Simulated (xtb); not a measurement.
# C2H3ClF2Si (SMILES C=C[Si](F)(F)Cl) at GFN0-xTB (hydrogen mass 4 u, md dump 8 fs, md scc accuracy 1, md temperature 100 K)

Aim: a short trajectory of C2H3ClF2Si. 

The results are computed with xtb 6.7.1.

7 further runs of the same task are left out: 7 set aside as unsound or not needed.

**1. The molecule**

C2H3ClF2Si: 9 atoms, total charge 0, spin state singlet. SMILES: `C=C[Si](F)(F)Cl`. The coordinates come from a PBE0-D4/def2-TZVP relaxation. This is one conformer, not always the lowest. The run starts from this shape.

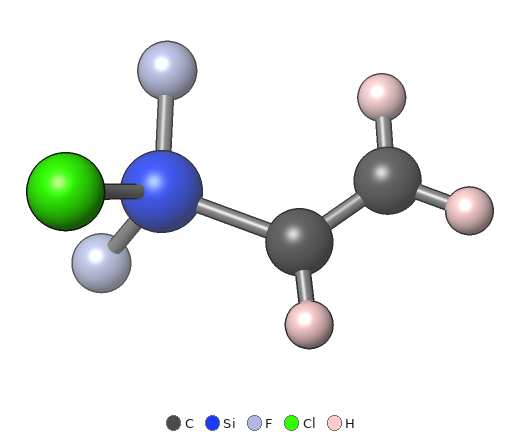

Viewed from a chosen angle; carbon dark grey, silicon blue, fluorine light blue, chlorine green, hydrogen pink.

**2. Molecular dynamics at GFN0-xTB (hydrogen mass 4 u, md dump 8 fs, md scc accuracy 1, md temperature 100 K)**

xtb.inp reads:

```
$chrg 0
$spin 0
$md
   temp=100
   time=0.1
   step=4
   dump=8
   hmass=4
   shake=1
   sccacc=1
$end
```

in.coord reads:

```
$coord angs
    -0.9517000    -1.2388000    -0.1304000  C
    -0.2743000    -0.2263000    -0.6652000  C
     0.8135000     0.8470000     0.3378000  Si
     0.8173000     0.3558000     1.8407000  F
     2.3092000     0.7971000    -0.1713000  F
     0.2366000     2.7896000     0.3008000  Cl
    -1.6008000    -1.8721000    -0.7275000  H
    -0.8858000    -1.4767000     0.9267000  H
    -0.3754000    -0.0217000    -1.7285000  H
$end
```

Started as:

```sh
xtb --input xtb.inp --md --gfn0 -- in.coord > run.log
```

Log:

```text
* xtb version 6.7.1
[...]
[WARNING] Please study the warnings concerning your input carefully
-1- prog_main_parseArguments: The use of '--gfn0' is discouraged, please use '--gfn 0' next time
########################################################################
[...]
          :  # basis functions                  42          :
[...]
          :  # electrons                        36          :
[...]
 Zeroth order Hamiltonian       ...        0 min,  0.001 sec ( 15.265%)
[...]
         ::                     SUMMARY                     ::
         :::::::::::::::::::::::::::::::::::::::::::::::::::::
         :: total energy             -19.759140911391 Eh    ::
         :: gradient norm              0.049739476568 Eh/a0 ::
         :: HOMO-LUMO gap              4.246410140474 eV    ::
         ::.................................................::
         :: H0 energy                -19.807789374148 Eh    ::
         :: repulsion energy           0.189258120745 Eh    ::
         :: electrostat energy        -0.137868159747 Eh    ::
         :: -> Gsolv                   0.000000000000 Eh    ::
         ::    -> Gsasa                0.000000000000 Eh    ::
         ::    -> Gshift               0.000000000000 Eh    ::
         :: dispersion energy         -0.002741498242 Eh    ::
         :: short-range corr.         -0.000000000000 Eh    ::
         :: add. restraining           0.000000000000 Eh    ::
         :: total charge               0.000000000000 e     ::
         :::::::::::::::::::::::::::::::::::::::::::::::::::::
[...]
        18        2.0000           -0.4343426             -11.8191 (HOMO)
        19                         -0.2782899              -7.5727 (LUMO)
[...]
     #   Z          covCN         q      C6AA      α(0)
     1   6          2.869    -0.220    35.683     9.761
     2   6          2.788    -0.299    38.298    10.105
     3  14          3.135     0.738   170.996    27.186
     4   9          0.705    -0.266    12.000     3.992
     5   9          0.705    -0.263    11.967     3.986
     6  17          0.804    -0.230   104.284    15.609
     7   1          0.925     0.168     1.277     1.767
     8   1          0.925     0.181     1.198     1.712
     9   1          0.925     0.190     1.148     1.676
[...]
     #   Z sym  total        # sym  WBO       # sym  WBO       # sym  WBO
 ---------------------------------------------------------------------------
     1   6      3.989 --     2      1.965     7      0.975     8      0.974
     2   6      3.917 --     1      1.965     9      0.962     3      0.950
     3  14      4.141 --     4      1.033     5      1.030     6      1.028
                             2      0.950
     4   9      1.093 --     3      1.033
     5   9      1.092 --     3      1.030
     6  17      1.101 --     3      1.028
     7   1      0.990 --     1      0.975
     8   1      0.991 --     1      0.974
     9   1      0.992 --     2      0.962
 ---------------------------------------------------------------------------
[...]
          | TOTAL ENERGY              -19.759140911391 Eh   |
          | GRADIENT NORM               0.049739476568 Eh/α |
          | HOMO-LUMO GAP               4.246410140474 eV   |
           -------------------------------------------------
[...]
```

Standard error:

```text
normal termination of xtb
```

Run time: 0.1 s. Hardware: 1 thread of Arm Neoverse N1, shared host.

The path in brief:

```csv
step,potential energy change (eV)
0,0.0000
1,-0.0168
2,0.0397
3,0.0644
4,0.0066
5,-0.0145
6,0.0431
7,0.0271
8,0.0289
9,0.0370
10,0.0142
11,0.0573
12,0.0195
```

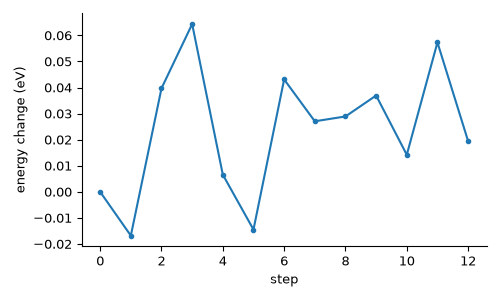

Energy along the run.

**3. Summary of results**

Level: GFN0-xTB (hydrogen mass 4 u, md dump 8 fs, md scc accuracy 1, md temperature 100 K).

| quantity | value |
| --- | --- |
| potential energy of the last frame | -19.75842 Eh |
